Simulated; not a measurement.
Two G0W0 runs on Zr2CO2/Zr2CO2 (MXene bilayer).

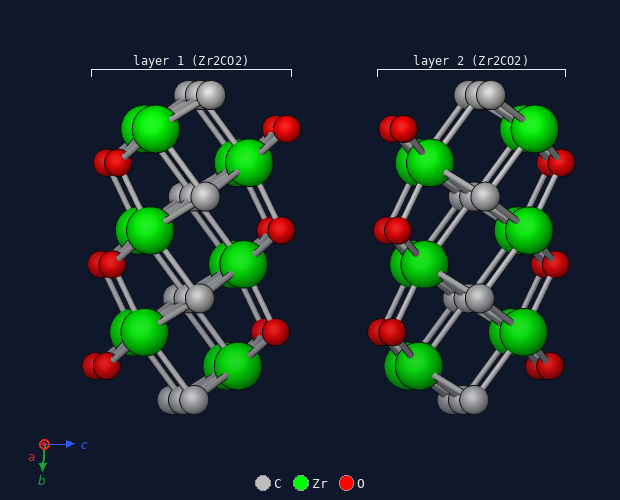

The structure (carbon light grey, zirconium green, oxygen red). 2×3×1 cells are drawn. Some periodic images of atoms are drawn too.

The cell holds 10 atoms: 2 C, 4 Zr and 4 O. Its edges and angles: a = 3.260 Å, b = 3.260 Å, c = 47.900 Å, α = 90.0°, β = 90.0°, γ = 120.0°. Regions: layer 1 (Zr2CO2), 5 atoms (1 C, 2 Zr and 2 O); layer 2 (Zr2CO2), 5 atoms (1 C, 2 Zr and 2 O). Vacuum lies along c.

```xyz
10
Lattice="3.2600 0.0000 0.0000 -1.6300 2.8232 0.0000 0.0000 0.0000 47.9000" Properties=species:S:1:pos:R:3
C     0.0000    0.0000   20.0434
Zr    0.0000    1.8822   21.4241
Zr    1.6300    0.9411   18.6627
O     1.6300    0.9411   22.3231
O     0.0000    1.8822   17.7643
C     0.0000    0.0000   27.8566
Zr    1.6300    0.9411   29.2373
Zr    0.0000    1.8822   26.4759
O     0.0000    1.8822   30.1357
O     1.6300    0.9411   25.5769
```

The structure was relaxed with LDA. The runs that relaxed it are not among those shown.

The first (start LDA, 6×6×1 mesh, 408 empty bands, screening to 55 eV, PAW set soft_1 files; 8 threads of Arm Neoverse V2, shared host) gave, on its mesh: starting gap 0.87 eV, G0W0 gap 1.54 eV, mean of 1 + 4πα/V (set by the cell height) 3.68, 3.4 min.

The second changes empty bands from 408 to 164 and screening cutoff (eV) from 55.0 to 30. What does it give?

It gave: starting gap 0.87 eV, G0W0 gap 1.46 eV, mean of 1 + 4πα/V (set by the cell height) 3.69, 49 s. The G0W0 gap moves by −0.08 eV, +0.0001 eV from the start and −0.08 eV from the correction. Σc changes by +0.26 eV at the valence top and +0.18 eV at the conduction bottom, and Σx − Vxc between them by +0.0001 eV.

Limits: not at the basis limit; coarse mesh for a sheet; no spin-orbit coupling.

[Paths, hosts, dates, memory and timing lines, banners, echoed tables and standing remarks are left out of the program output.]

[Logs are printed without paths, hosts, clocks, repeated set-up lines and the standing remarks that a program may print on its own settings, such as how far it seeks lower states.]

[Runs of the session that timed out or met a known fault of the program may be left out.]

[Cells called generated may have been cut or substituted from an entry of the Crystallography Open Database or the Materials Project.]

[Hosts, paths, dates, database ids (printed as entryN), source tags and the programs' standing remarks are cut or masked in the printed files.]
